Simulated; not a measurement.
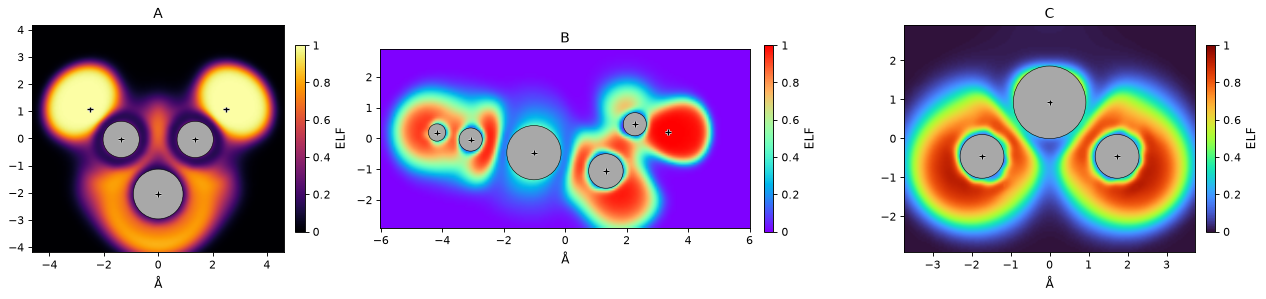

The ELF of 3 systems, each on a plane through atoms (crosses mark nuclei in the plane; grey discs cover the cores).

Level of theory: UKS PBE0-D4/def2-TZVP.

System 1: S2Ta (quartet), the molecular plane. Geometry: r2SCAN-D4/def2-TZVP; core potentials replace the inner electrons of Ta.

```tsv
atom	x (Å)	y (Å)	z (Å)
Ta	-0.4597	0.7997	-0.0436
S	-1.2689	-1.2657	-0.0568
S	1.7286	0.4660	0.1004
```

System 2: C2H3AgOS (charge +1, doublet), the plane of atoms S4, C5 and H8. Geometry: PBE0-D4/def2-SVP; core potentials replace the inner electrons of Ag.

```csv
atom,x (Å),y (Å),z (Å)
Ag,0.6045,-0.2900,1.3376
C,0.4022,-1.5049,3.0422
O,0.2928,-2.1525,3.9478
S,0.9244,1.1526,-0.5744
C,-0.3575,0.7633,-1.7613
H,-1.3473,0.9225,-1.3020
H,-0.2841,-0.2987,-2.0489
H,-0.2349,1.4078,-2.6409
```

System 3: Ga3H2 (doublet), the molecular plane. Geometry: r2SCAN-D4/def2-SVP.

| atom | x (Å) | y (Å) | z (Å) |
| --- | --- | --- | --- |
| Ga | 1.0710 | -0.6314 | 0.5575 |
| Ga | 0.9403 | -0.1348 | -1.8155 |
| Ga | -1.0354 | 0.6267 | -0.6271 |
| H | -2.4272 | 1.2260 | -0.1470 |
| H | 1.4513 | -1.0864 | 2.0321 |

Q: Which map belongs to which system?

A: Panel A is system 3, Ga3H2: the plane holds Ga and H. Ga–Ga (2.43 Å): the ELF reaches about 0.55 near the midpoint. Panel B is system 2, C2H3AgOS: the plane holds Ag, C, O, S and H. C–O (1.12 Å): the ELF peaks at about 0.85 between the atoms; a multiple bond. Panel C is system 1, S2Ta: the plane holds Ta and S. Ta–S (2.22 Å): the ELF peaks at about 0.80 in the valence shell of S, 0.9 Å from its nucleus, and is about 0.50 at the midpoint.

Cost: 3 timed runs behind this (PBE0-D4/def2-TZVP single point; inputs of 3 to 8 atoms) took 4.4 to 6 s of wall time each, on 4 threads of Arm Neoverse V2. Launch command: `dft run in.yaml --threads 4 --pin off --events-out ev --progress --plain --max-ram 3916MiB`. The hosts were shared, and the program was a development build.
